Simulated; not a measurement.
Input file:

```
crystal:
  lattice:
    - [4.0070087016, 0.0, 0.0]
    - [0.0, 4.0070087016, 0.0]
    - [0.0, 0.0, 5.0653665439]
  atoms:
    - { symbol: Cs, position: [0.0, 0.0, 0.0] }
    - { symbol: As, position: [0.5, 0.5, 0.5] }
    - { symbol: H, position: [0.5, 0.5, 0.9133509078] }
    - { symbol: H, position: [0.5, 0.5, 0.0866490922] }
    - { symbol: H, position: [0.5, 0.0, 0.5] }
    - { symbol: H, position: [0.0, 0.5, 0.5] }
kpoints:
  mp_grid: { grid: [8, 8, 6] }
  band_path:
    path:
      - [0.0, 0.0, 0.0]
      - [0.0, 0.5, 0.0]
      - [0.5, 0.5, 0.0]
      - [0.0, 0.0, 0.5]
      - [0.0, 0.5, 0.5]
      - [0.5, 0.5, 0.5]
    npoints: 1
hamiltonian:
  xc: r2scan
  dispersion: rvv10
scf:
  occupations: { method: fermi_dirac, width: 0.03 }
  n_extra_bands: 5
output:
  forces: true
  stress: true
  eigenvalues: true
  write_density: true
  write_potential: true
  elf: true
  volumetric_format: npy
```

Run with:

```sh
dft run input.yaml --threads 2 --pin off --max-ram 2211MiB --backend cpu --events-out ev --progress --plain --runs-dir out
```

Below, planes, directions and counts refer to the conventional cell (a = 4.01 Å, b = 4.01 Å, c = 5.07 Å, α = 90.00°, β = 90.00°, γ = 90.00°).

Space group P4/mmm; a cell that goes back to a database of computed crystals (as listed there, or changed since), not necessarily the ambient phase; started from the RbAlF4-123 prototype, which need not be the ambient phase.

The calculation used DFT, r2SCAN+rVV10, plane waves, PAW.

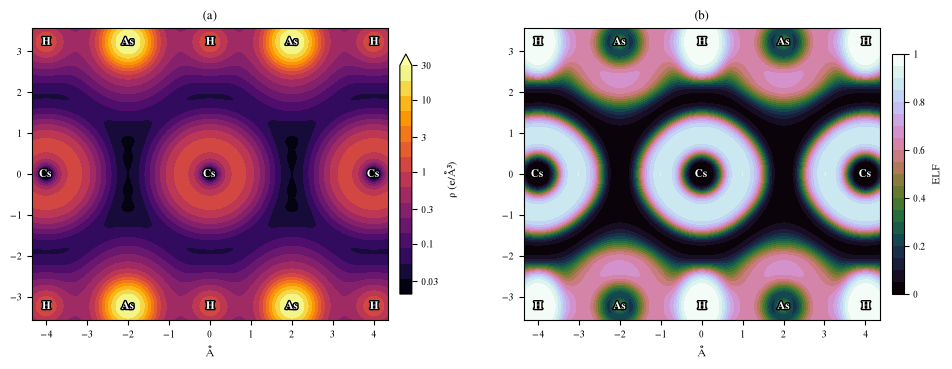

CsAsH4. (a) valence electron density; (b) electron localisation function on the (011) plane of the conventional cell.

The density is the valence pseudo-density of a PAW calculation; it isn't the true density close to the nuclei.

Read the bonding off the picture.

The plane passes through Cs, As and H nuclei. Cs–As (3.80 Å): ρ at the midpoint is about 0.06 e/Å³; the ELF is about 0.05 at the midpoint: no localised pair shows between them. Cs–H (3.23 Å): ρ is about 0.08 e/Å³ halfway; the ELF climbs to about 1 towards the hydrogen. Between the atoms the lowest density in this plane is 0.03 e/Å³. The features right at Cs lie inside the PAW spheres, where the map follows smoothed inner orbitals and isn't to be read closely.

The r2SCAN+rVV10 single point behind this (6 atoms in its input) took 25 s on 2 threads of Arm Neoverse N1, with a peak memory of 0.69 GiB. The host was shared, so the time is rough. The program was a development build.
